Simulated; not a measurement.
**Molecular dynamics of SnH$_{3}$ClO$_{2}$ (part 1 of 3)**

System: SnH$_{3}$ClO$_{2}$.
Method: RKS PBE/def2-SVP.

It belongs to a series of runs on one base structure; here: dynamics from the last frame of an earlier run. Figures and captions count atoms from 1; the log counts them from 0 in places.

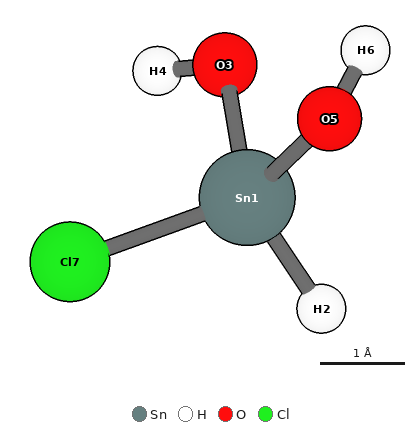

Fig. 1: The starting structure (ball-and-stick view, seen at an oblique angle; atoms are numbered from 1 in the order of the input). Sticks mark near contacts.

## The input
```yaml
crystal:
  periodic: [false, false, false]
  atoms:
    - { symbol: Sn, position_ang: [-0.137794, -0.10994, 0.207503] }
    - { symbol: H, position_ang: [-0.238582, -0.142405, 1.856663] }
    - { symbol: O, position_ang: [1.598725, 0.105376, -0.79315] }
    - { symbol: H, position_ang: [1.997482, -0.743647, -1.026452] }
    - { symbol: O, position_ang: [-0.992581, 1.562454, -0.408744] }
    - { symbol: H, position_ang: [-0.310825, 2.219384, -0.692743] }
    - { symbol: Cl, position_ang: [-0.902323, -2.142648, -0.487351] }
basis:
  gaussian: { orbitals: def2-SVP }
hamiltonian:
  xc: pbe
md:
  timestep: 0.5
  n_steps: 166
  ensemble: nvt_langevin
  temperature: 500.0
  initial_velocities: maxwell_boltzmann
  seed: 959542
  friction: 0.005
```

Machine: 2 threads of Intel Xeon (Granite Rapids), 32 GiB of memory available, shared host.

Command:
```bash
dft run input.yaml --threads 2 --pin off --max-ram 3072MiB --backend cpu --events-out ev --progress --plain --runs-dir out
```

## The program's output
```
Engine: dft, x86_64-unknown-linux-gnu
Functional definition: PBE
  parameter kappa = 0.804
  parameter beta = 0.06672455060314922
  exchange = pbe_x(kappa = kappa, mu = beta*pi^2/3)
  correlation = pbe_c(beta = beta)
946 factors; their error is unknown
mean field evaluation 1: about -22469.6659 eV, gradient 8.0e1 eV
mean field evaluation 2: about -22313.2388 eV, gradient 2.3e2 eV
mean field evaluation 4: about -22480.5151 eV, gradient 2.0e1 eV
mean field evaluation 8: about -22481.5391 eV, gradient 1.6e-1 eV
mean field evaluation 16: about -22481.5123 eV, gradient 1.1e-4 eV
mean field -22481.51225979 eV, -826.1803370309 hartree, gradient 2.0e-5 eV, S^2 0.000000; 0 other end points of the search recorded, 0 dependent functions left out
the calculation of the forces begins
reference -22481.51229791 eV, -826.1803384319 hartree; 29, 29 occupied and 58, 58 virtual orbitals, 946 factors
md step     0: t =     0.00 fs  T =   428.6 K  F+E_penalty+E_count = -22481.51225979 eV  E_kin = 0.387780 eV  (27 SCF iters)
these checks for a lower state are left out or cut short: starts, cluster_reference, orbital_swaps, neighbouring_geometries, increment
946 factors; their error is unknown
mean field -22481.48206352 eV, -826.1792273386 hartree, gradient 8.5e-5 eV, S^2 0.000000; 0 other end points of the search recorded, 0 dependent functions left out
the calculation of the forces begins
reference -22481.48210164 eV, -826.1792287394 hartree; 29, 29 occupied and 58, 58 virtual orbitals, 946 factors
md step     1: t =     0.50 fs  T =   383.5 K  F+E_penalty+E_count = -22481.48206352 eV  E_kin = 0.347026 eV  (26 SCF iters)
[... from here on the SCF iterations and repeated set-up lines of each step are left out, up to the last step ...]
md step     2: t =     1.00 fs  T =   366.7 K  F+E_penalty+E_count = -22481.45135407 eV  E_kin = 0.331824 eV  (27 SCF iters)
md step     3: t =     1.50 fs  T =   327.0 K  F+E_penalty+E_count = -22481.42833064 eV  E_kin = 0.295840 eV  (27 SCF iters)
md step     4: t =     2.00 fs  T =   304.8 K  F+E_penalty+E_count = -22481.41764906 eV  E_kin = 0.275763 eV  (27 SCF iters)
md step     5: t =     2.50 fs  T =   328.9 K  F+E_penalty+E_count = -22481.42100554 eV  E_kin = 0.297614 eV  (27 SCF iters)
md step     6: t =     3.00 fs  T =   347.5 K  F+E_penalty+E_count = -22481.43548075 eV  E_kin = 0.314457 eV  (27 SCF iters)
md step     7: t =     3.50 fs  T =   393.6 K  F+E_penalty+E_count = -22481.45482046 eV  E_kin = 0.356143 eV  (27 SCF iters)
md step     8: t =     4.00 fs  T =   401.8 K  F+E_penalty+E_count = -22481.47116246 eV  E_kin = 0.363531 eV  (27 SCF iters)
md step     9: t =     4.50 fs  T =   404.8 K  F+E_penalty+E_count = -22481.48124389 eV  E_kin = 0.366234 eV  (26 SCF iters)
md step    10: t =     5.00 fs  T =   424.0 K  F+E_penalty+E_count = -22481.48679774 eV  E_kin = 0.383614 eV  (26 SCF iters)
md step    11: t =     5.50 fs  T =   447.6 K  F+E_penalty+E_count = -22481.48967655 eV  E_kin = 0.405007 eV  (26 SCF iters)
md step    12: t =     6.00 fs  T =   457.4 K  F+E_penalty+E_count = -22481.49254318 eV  E_kin = 0.413905 eV  (26 SCF iters)
md step    13: t =     6.50 fs  T =   455.7 K  F+E_penalty+E_count = -22481.49776837 eV  E_kin = 0.412342 eV  (27 SCF iters)
md step    14: t =     7.00 fs  T =   489.3 K  F+E_penalty+E_count = -22481.50472236 eV  E_kin = 0.442728 eV  (29 SCF iters)
md step    15: t =     7.50 fs  T =   518.8 K  F+E_penalty+E_count = -22481.50721938 eV  E_kin = 0.469460 eV  (29 SCF iters)
md step    16: t =     8.00 fs  T =   505.1 K  F+E_penalty+E_count = -22481.50121160 eV  E_kin = 0.457068 eV  (29 SCF iters)
md step    17: t =     8.50 fs  T =   495.6 K  F+E_penalty+E_count = -22481.48543225 eV  E_kin = 0.448473 eV  (29 SCF iters)
md step    18: t =     9.00 fs  T =   484.8 K  F+E_penalty+E_count = -22481.46247624 eV  E_kin = 0.438687 eV  (29 SCF iters)
md step    19: t =     9.50 fs  T =   473.0 K  F+E_penalty+E_count = -22481.43743498 eV  E_kin = 0.428020 eV  (28 SCF iters)
md step    20: t =    10.00 fs  T =   465.5 K  F+E_penalty+E_count = -22481.41610768 eV  E_kin = 0.421218 eV  (29 SCF iters)
md step    21: t =    10.50 fs  T =   445.8 K  F+E_penalty+E_count = -22481.40280605 eV  E_kin = 0.403410 eV  (29 SCF iters)
md step    22: t =    11.00 fs  T =   418.6 K  F+E_penalty+E_count = -22481.40073512 eV  E_kin = 0.378723 eV  (29 SCF iters)
md step    23: t =    11.50 fs  T =   431.5 K  F+E_penalty+E_count = -22481.40959365 eV  E_kin = 0.390471 eV  (30 SCF iters)
md step    24: t =    12.00 fs  T =   446.0 K  F+E_penalty+E_count = -22481.42602015 eV  E_kin = 0.403547 eV  (29 SCF iters)
md step    25: t =    12.50 fs  T =   481.3 K  F+E_penalty+E_count = -22481.44646062 eV  E_kin = 0.435494 eV  (29 SCF iters)
md step    26: t =    13.00 fs  T =   511.3 K  F+E_penalty+E_count = -22481.46651577 eV  E_kin = 0.462616 eV  (29 SCF iters)
md step    27: t =    13.50 fs  T =   546.0 K  F+E_penalty+E_count = -22481.48454916 eV  E_kin = 0.494076 eV  (29 SCF iters)
md step    28: t =    14.00 fs  T =   562.1 K  F+E_penalty+E_count = -22481.50176056 eV  E_kin = 0.508641 eV  (29 SCF iters)
md step    29: t =    14.50 fs  T =   558.8 K  F+E_penalty+E_count = -22481.51956664 eV  E_kin = 0.505633 eV  (29 SCF iters)
md step    30: t =    15.00 fs  T =   574.4 K  F+E_penalty+E_count = -22481.54017533 eV  E_kin = 0.519739 eV  (29 SCF iters)
md step    31: t =    15.50 fs  T =   575.4 K  F+E_penalty+E_count = -22481.56394266 eV  E_kin = 0.520642 eV  (29 SCF iters)
md step    32: t =    16.00 fs  T =   581.3 K  F+E_penalty+E_count = -22481.58888668 eV  E_kin = 0.526002 eV  (29 SCF iters)
md step    33: t =    16.50 fs  T =   604.4 K  F+E_penalty+E_count = -22481.61163508 eV  E_kin = 0.546849 eV  (29 SCF iters)
md step    34: t =    17.00 fs  T =   596.1 K  F+E_penalty+E_count = -22481.62466047 eV  E_kin = 0.539332 eV  (27 SCF iters)
md step    35: t =    17.50 fs  T =   568.3 K  F+E_penalty+E_count = -22481.62352833 eV  E_kin = 0.514183 eV  (27 SCF iters)
md step    36: t =    18.00 fs  T =   565.5 K  F+E_penalty+E_count = -22481.60928332 eV  E_kin = 0.511706 eV  (27 SCF iters)
md step    37: t =    18.50 fs  T =   521.1 K  F+E_penalty+E_count = -22481.58588203 eV  E_kin = 0.471466 eV  (27 SCF iters)
md step    38: t =    19.00 fs  T =   507.4 K  F+E_penalty+E_count = -22481.55693239 eV  E_kin = 0.459064 eV  (27 SCF iters)
md step    39: t =    19.50 fs  T =   474.6 K  F+E_penalty+E_count = -22481.52796205 eV  E_kin = 0.429464 eV  (28 SCF iters)
md step    40: t =    20.00 fs  T =   445.0 K  F+E_penalty+E_count = -22481.50519704 eV  E_kin = 0.402652 eV  (27 SCF iters)
md step    41: t =    20.50 fs  T =   443.3 K  F+E_penalty+E_count = -22481.49273984 eV  E_kin = 0.401093 eV  (27 SCF iters)
md step    42: t =    21.00 fs  T =   448.9 K  F+E_penalty+E_count = -22481.49110442 eV  E_kin = 0.406129 eV  (27 SCF iters)
md step    43: t =    21.50 fs  T =   456.6 K  F+E_penalty+E_count = -22481.49877463 eV  E_kin = 0.413150 eV  (27 SCF iters)
md step    44: t =    22.00 fs  T =   473.7 K  F+E_penalty+E_count = -22481.51480227 eV  E_kin = 0.428634 eV  (27 SCF iters)
md step    45: t =    22.50 fs  T =   470.9 K  F+E_penalty+E_count = -22481.53293691 eV  E_kin = 0.426097 eV  (29 SCF iters)
md step    46: t =    23.00 fs  T =   488.5 K  F+E_penalty+E_count = -22481.54831931 eV  E_kin = 0.442027 eV  (29 SCF iters)
md step    47: t =    23.50 fs  T =   517.5 K  F+E_penalty+E_count = -22481.55920972 eV  E_kin = 0.468269 eV  (29 SCF iters)
md step    48: t =    24.00 fs  T =   525.6 K  F+E_penalty+E_count = -22481.56604962 eV  E_kin = 0.475591 eV  (29 SCF iters)
md step    49: t =    24.50 fs  T =   527.2 K  F+E_penalty+E_count = -22481.57080076 eV  E_kin = 0.477052 eV  (29 SCF iters)
md step    50: t =    25.00 fs  T =   554.9 K  F+E_penalty+E_count = -22481.57326780 eV  E_kin = 0.502110 eV  (29 SCF iters)
md step    51: t =    25.50 fs  T =   542.0 K  F+E_penalty+E_count = -22481.57076478 eV  E_kin = 0.490421 eV  (29 SCF iters)
md step    52: t =    26.00 fs  T =   512.6 K  F+E_penalty+E_count = -22481.56235815 eV  E_kin = 0.463828 eV  (29 SCF iters)
md step    53: t =    26.50 fs  T =   487.1 K  F+E_penalty+E_count = -22481.54815853 eV  E_kin = 0.440715 eV  (29 SCF iters)
md step    54: t =    27.00 fs  T =   479.3 K  F+E_penalty+E_count = -22481.52687966 eV  E_kin = 0.433714 eV  (29 SCF iters)
md step    55: t =    27.50 fs  T =   465.6 K  F+E_penalty+E_count = -22481.49999402 eV  E_kin = 0.421257 eV  (28 SCF iters)
md step    56: t =    28.00 fs  T =   438.3 K  F+E_penalty+E_count = -22481.47317891 eV  E_kin = 0.396592 eV  (29 SCF iters)
md step    57: t =    28.50 fs  T =   431.5 K  F+E_penalty+E_count = -22481.45149091 eV  E_kin = 0.390411 eV  (29 SCF iters)
md step    58: t =    29.00 fs  T =   410.9 K  F+E_penalty+E_count = -22481.43839073 eV  E_kin = 0.371773 eV  (29 SCF iters)
md step    59: t =    29.50 fs  T =   394.1 K  F+E_penalty+E_count = -22481.43784861 eV  E_kin = 0.356561 eV  (28 SCF iters)
md step    60: t =    30.00 fs  T =   417.7 K  F+E_penalty+E_count = -22481.45053135 eV  E_kin = 0.377938 eV  (29 SCF iters)
md step    61: t =    30.50 fs  T =   443.3 K  F+E_penalty+E_count = -22481.47173777 eV  E_kin = 0.401093 eV  (29 SCF iters)
md step    62: t =    31.00 fs  T =   457.5 K  F+E_penalty+E_count = -22481.49486501 eV  E_kin = 0.413974 eV  (29 SCF iters)
md step    63: t =    31.50 fs  T =   484.1 K  F+E_penalty+E_count = -22481.51570281 eV  E_kin = 0.438046 eV  (29 SCF iters)
md step    64: t =    32.00 fs  T =   490.5 K  F+E_penalty+E_count = -22481.53145618 eV  E_kin = 0.443791 eV  (29 SCF iters)
md step    65: t =    32.50 fs  T =   513.1 K  F+E_penalty+E_count = -22481.54234432 eV  E_kin = 0.464234 eV  (29 SCF iters)
md step    66: t =    33.00 fs  T =   514.4 K  F+E_penalty+E_count = -22481.55178549 eV  E_kin = 0.465475 eV  (29 SCF iters)
md step    67: t =    33.50 fs  T =   511.8 K  F+E_penalty+E_count = -22481.56267029 eV  E_kin = 0.463125 eV  (29 SCF iters)
md step    68: t =    34.00 fs  T =   506.8 K  F+E_penalty+E_count = -22481.57768602 eV  E_kin = 0.458591 eV  (29 SCF iters)
md step    69: t =    34.50 fs  T =   505.9 K  F+E_penalty+E_count = -22481.59565434 eV  E_kin = 0.457790 eV  (29 SCF iters)
md step    70: t =    35.00 fs  T =   495.3 K  F+E_penalty+E_count = -22481.61016892 eV  E_kin = 0.448155 eV  (29 SCF iters)
md step    71: t =    35.50 fs  T =   488.5 K  F+E_penalty+E_count = -22481.61513343 eV  E_kin = 0.441993 eV  (29 SCF iters)
md step    72: t =    36.00 fs  T =   491.8 K  F+E_penalty+E_count = -22481.60656257 eV  E_kin = 0.444973 eV  (29 SCF iters)
md step    73: t =    36.50 fs  T =   477.7 K  F+E_penalty+E_count = -22481.58457829 eV  E_kin = 0.432274 eV  (29 SCF iters)
md step    74: t =    37.00 fs  T =   447.4 K  F+E_penalty+E_count = -22481.55243914 eV  E_kin = 0.404800 eV  (29 SCF iters)
md step    75: t =    37.50 fs  T =   414.3 K  F+E_penalty+E_count = -22481.51654566 eV  E_kin = 0.374831 eV  (29 SCF iters)
md step    76: t =    38.00 fs  T =   393.1 K  F+E_penalty+E_count = -22481.48318968 eV  E_kin = 0.355729 eV  (29 SCF iters)
md step    77: t =    38.50 fs  T =   380.1 K  F+E_penalty+E_count = -22481.45839307 eV  E_kin = 0.343958 eV  (29 SCF iters)
md step    78: t =    39.00 fs  T =   373.8 K  F+E_penalty+E_count = -22481.44836772 eV  E_kin = 0.338255 eV  (29 SCF iters)
md step    79: t =    39.50 fs  T =   404.4 K  F+E_penalty+E_count = -22481.45654283 eV  E_kin = 0.365937 eV  (29 SCF iters)
md step    80: t =    40.00 fs  T =   480.0 K  F+E_penalty+E_count = -22481.47744800 eV  E_kin = 0.434348 eV  (29 SCF iters)
md step    81: t =    40.50 fs  T =   491.7 K  F+E_penalty+E_count = -22481.50129440 eV  E_kin = 0.444922 eV  (29 SCF iters)
md step    82: t =    41.00 fs  T =   519.4 K  F+E_penalty+E_count = -22481.51861995 eV  E_kin = 0.469977 eV  (29 SCF iters)
md step    83: t =    41.50 fs  T =   525.5 K  F+E_penalty+E_count = -22481.52297311 eV  E_kin = 0.475488 eV  (29 SCF iters)
md step    84: t =    42.00 fs  T =   511.7 K  F+E_penalty+E_count = -22481.51724280 eV  E_kin = 0.463011 eV  (29 SCF iters)
md step    85: t =    42.50 fs  T =   498.4 K  F+E_penalty+E_count = -22481.51257645 eV  E_kin = 0.451007 eV  (29 SCF iters)
md step    86: t =    43.00 fs  T =   520.1 K  F+E_penalty+E_count = -22481.51538723 eV  E_kin = 0.470641 eV  (29 SCF iters)
md step    87: t =    43.50 fs  T =   527.4 K  F+E_penalty+E_count = -22481.52657836 eV  E_kin = 0.477224 eV  (29 SCF iters)
md step    88: t =    44.00 fs  T =   527.7 K  F+E_penalty+E_count = -22481.54214957 eV  E_kin = 0.477452 eV  (29 SCF iters)
md step    89: t =    44.50 fs  T =   525.0 K  F+E_penalty+E_count = -22481.55254013 eV  E_kin = 0.475070 eV  (29 SCF iters)
md step    90: t =    45.00 fs  T =   562.4 K  F+E_penalty+E_count = -22481.55107400 eV  E_kin = 0.508864 eV  (29 SCF iters)
md step    91: t =    45.50 fs  T =   551.3 K  F+E_penalty+E_count = -22481.53492135 eV  E_kin = 0.498793 eV  (29 SCF iters)
md step    92: t =    46.00 fs  T =   504.2 K  F+E_penalty+E_count = -22481.50704952 eV  E_kin = 0.456220 eV  (29 SCF iters)
md step    93: t =    46.50 fs  T =   481.4 K  F+E_penalty+E_count = -22481.47597244 eV  E_kin = 0.435571 eV  (29 SCF iters)
md step    94: t =    47.00 fs  T =   471.9 K  F+E_penalty+E_count = -22481.44832070 eV  E_kin = 0.427002 eV  (29 SCF iters)
md step    95: t =    47.50 fs  T =   454.3 K  F+E_penalty+E_count = -22481.43305015 eV  E_kin = 0.411041 eV  (29 SCF iters)
md step    96: t =    48.00 fs  T =   466.8 K  F+E_penalty+E_count = -22481.43542124 eV  E_kin = 0.422373 eV  (29 SCF iters)
md step    97: t =    48.50 fs  T =   485.9 K  F+E_penalty+E_count = -22481.45407331 eV  E_kin = 0.439648 eV  (29 SCF iters)
md step    98: t =    49.00 fs  T =   522.8 K  F+E_penalty+E_count = -22481.48382254 eV  E_kin = 0.473000 eV  (29 SCF iters)
md step    99: t =    49.50 fs  T =   561.0 K  F+E_penalty+E_count = -22481.51743719 eV  E_kin = 0.507645 eV  (28 SCF iters)
md step   100: t =    50.00 fs  T =   608.4 K  F+E_penalty+E_count = -22481.54658123 eV  E_kin = 0.550473 eV  (29 SCF iters)
md step   101: t =    50.50 fs  T =   648.5 K  F+E_penalty+E_count = -22481.56170609 eV  E_kin = 0.586776 eV  (29 SCF iters)
md step   102: t =    51.00 fs  T =   640.8 K  F+E_penalty+E_count = -22481.56088843 eV  E_kin = 0.579801 eV  (29 SCF iters)
md step   103: t =    51.50 fs  T =   642.2 K  F+E_penalty+E_count = -22481.55389652 eV  E_kin = 0.581078 eV  (29 SCF iters)
md step   104: t =    52.00 fs  T =   628.3 K  F+E_penalty+E_count = -22481.55553878 eV  E_kin = 0.568527 eV  (29 SCF iters)
md step   105: t =    52.50 fs  T =   653.3 K  F+E_penalty+E_count = -22481.57392332 eV  E_kin = 0.591126 eV  (29 SCF iters)
md step   106: t =    53.00 fs  T =   718.8 K  F+E_penalty+E_count = -22481.60395474 eV  E_kin = 0.650419 eV  (28 SCF iters)
md step   107: t =    53.50 fs  T =   756.9 K  F+E_penalty+E_count = -22481.62954106 eV  E_kin = 0.684887 eV  (29 SCF iters)
md step   108: t =    54.00 fs  T =   767.6 K  F+E_penalty+E_count = -22481.63621975 eV  E_kin = 0.694579 eV  (29 SCF iters)
md step   109: t =    54.50 fs  T =   756.2 K  F+E_penalty+E_count = -22481.61870586 eV  E_kin = 0.684229 eV  (29 SCF iters)
md step   110: t =    55.00 fs  T =   711.2 K  F+E_penalty+E_count = -22481.58313579 eV  E_kin = 0.643487 eV  (29 SCF iters)
md step   111: t =    55.50 fs  T =   666.0 K  F+E_penalty+E_count = -22481.53968111 eV  E_kin = 0.602654 eV  (29 SCF iters)
md step   112: t =    56.00 fs  T =   610.4 K  F+E_penalty+E_count = -22481.50132139 eV  E_kin = 0.552303 eV  (29 SCF iters)
md step   113: t =    56.50 fs  T =   561.1 K  F+E_penalty+E_count = -22481.47989681 eV  E_kin = 0.507652 eV  (29 SCF iters)
md step   114: t =    57.00 fs  T =   565.7 K  F+E_penalty+E_count = -22481.48000462 eV  E_kin = 0.511828 eV  (29 SCF iters)
md step   115: t =    57.50 fs  T =   594.9 K  F+E_penalty+E_count = -22481.50211146 eV  E_kin = 0.538249 eV  (29 SCF iters)
md step   116: t =    58.00 fs  T =   605.7 K  F+E_penalty+E_count = -22481.53877287 eV  E_kin = 0.548077 eV  (29 SCF iters)
md step   117: t =    58.50 fs  T =   677.2 K  F+E_penalty+E_count = -22481.58194415 eV  E_kin = 0.612734 eV  (29 SCF iters)
md step   118: t =    59.00 fs  T =   710.7 K  F+E_penalty+E_count = -22481.62188034 eV  E_kin = 0.643015 eV  (29 SCF iters)
md step   119: t =    59.50 fs  T =   741.0 K  F+E_penalty+E_count = -22481.64600269 eV  E_kin = 0.670437 eV  (28 SCF iters)
md step   120: t =    60.00 fs  T =   738.2 K  F+E_penalty+E_count = -22481.65148714 eV  E_kin = 0.667944 eV  (29 SCF iters)
md step   121: t =    60.50 fs  T =   733.8 K  F+E_penalty+E_count = -22481.64531370 eV  E_kin = 0.663940 eV  (29 SCF iters)
md step   122: t =    61.00 fs  T =   717.8 K  F+E_penalty+E_count = -22481.64048409 eV  E_kin = 0.649508 eV  (29 SCF iters)
md step   123: t =    61.50 fs  T =   689.9 K  F+E_penalty+E_count = -22481.64607863 eV  E_kin = 0.624273 eV  (29 SCF iters)
md step   124: t =    62.00 fs  T =   684.9 K  F+E_penalty+E_count = -22481.65748401 eV  E_kin = 0.619708 eV  (29 SCF iters)
md step   125: t =    62.50 fs  T =   710.1 K  F+E_penalty+E_count = -22481.66499569 eV  E_kin = 0.642483 eV  (29 SCF iters)
md step   126: t =    63.00 fs  T =   713.0 K  F+E_penalty+E_count = -22481.66109662 eV  E_kin = 0.645129 eV  (29 SCF iters)
md step   127: t =    63.50 fs  T =   702.5 K  F+E_penalty+E_count = -22481.64411021 eV  E_kin = 0.635619 eV  (29 SCF iters)
md step   128: t =    64.00 fs  T =   686.3 K  F+E_penalty+E_count = -22481.61776115 eV  E_kin = 0.620959 eV  (29 SCF iters)
md step   129: t =    64.50 fs  T =   645.2 K  F+E_penalty+E_count = -22481.58946359 eV  E_kin = 0.583780 eV  (29 SCF iters)
md step   130: t =    65.00 fs  T =   631.7 K  F+E_penalty+E_count = -22481.56768032 eV  E_kin = 0.571574 eV  (29 SCF iters)
md step   131: t =    65.50 fs  T =   635.5 K  F+E_penalty+E_count = -22481.55648503 eV  E_kin = 0.574992 eV  (29 SCF iters)
md step   132: t =    66.00 fs  T =   663.5 K  F+E_penalty+E_count = -22481.55807474 eV  E_kin = 0.600331 eV  (29 SCF iters)
md step   133: t =    66.50 fs  T =   659.6 K  F+E_penalty+E_count = -22481.57036437 eV  E_kin = 0.596801 eV  (29 SCF iters)
md step   134: t =    67.00 fs  T =   670.2 K  F+E_penalty+E_count = -22481.58999509 eV  E_kin = 0.606371 eV  (29 SCF iters)
md step   135: t =    67.50 fs  T =   705.9 K  F+E_penalty+E_count = -22481.61320210 eV  E_kin = 0.638748 eV  (29 SCF iters)
md step   136: t =    68.00 fs  T =   734.9 K  F+E_penalty+E_count = -22481.63431675 eV  E_kin = 0.664992 eV  (29 SCF iters)
md step   137: t =    68.50 fs  T =   733.4 K  F+E_penalty+E_count = -22481.64831277 eV  E_kin = 0.663555 eV  (29 SCF iters)
md step   138: t =    69.00 fs  T =   737.1 K  F+E_penalty+E_count = -22481.65282415 eV  E_kin = 0.666942 eV  (29 SCF iters)
md step   139: t =    69.50 fs  T =   740.7 K  F+E_penalty+E_count = -22481.64938937 eV  E_kin = 0.670244 eV  (28 SCF iters)
md step   140: t =    70.00 fs  T =   718.1 K  F+E_penalty+E_count = -22481.64363191 eV  E_kin = 0.649793 eV  (28 SCF iters)
md step   141: t =    70.50 fs  T =   722.7 K  F+E_penalty+E_count = -22481.64187795 eV  E_kin = 0.653884 eV  (28 SCF iters)
md step   142: t =    71.00 fs  T =   695.1 K  F+E_penalty+E_count = -22481.64753651 eV  E_kin = 0.628942 eV  (27 SCF iters)
md step   143: t =    71.50 fs  T =   659.6 K  F+E_penalty+E_count = -22481.65667209 eV  E_kin = 0.596849 eV  (27 SCF iters)
md step   144: t =    72.00 fs  T =   704.4 K  F+E_penalty+E_count = -22481.66044120 eV  E_kin = 0.637372 eV  (27 SCF iters)
md step   145: t =    72.50 fs  T =   662.4 K  F+E_penalty+E_count = -22481.65009386 eV  E_kin = 0.599320 eV  (27 SCF iters)
md step   146: t =    73.00 fs  T =   609.7 K  F+E_penalty+E_count = -22481.62530961 eV  E_kin = 0.551671 eV  (27 SCF iters)
md step   147: t =    73.50 fs  T =   563.9 K  F+E_penalty+E_count = -22481.59173047 eV  E_kin = 0.510224 eV  (27 SCF iters)
md step   148: t =    74.00 fs  T =   554.1 K  F+E_penalty+E_count = -22481.55720474 eV  E_kin = 0.501334 eV  (26 SCF iters)
md step   149: t =    74.50 fs  T =   509.8 K  F+E_penalty+E_count = -22481.52883822 eV  E_kin = 0.461265 eV  (27 SCF iters)
md step   150: t =    75.00 fs  T =   521.7 K  F+E_penalty+E_count = -22481.51262082 eV  E_kin = 0.472023 eV  (27 SCF iters)
md step   151: t =    75.50 fs  T =   515.3 K  F+E_penalty+E_count = -22481.51095217 eV  E_kin = 0.466270 eV  (26 SCF iters)
md step   152: t =    76.00 fs  T =   530.0 K  F+E_penalty+E_count = -22481.52208579 eV  E_kin = 0.479560 eV  (26 SCF iters)
```

Run time: the PBE/def2-SVP dynamics run behind this (7 atoms in its input) took 1.9 min on 2 threads of Intel Xeon 6975P-C (Granite Rapids). The machine was shared with other jobs. The program was a development build.
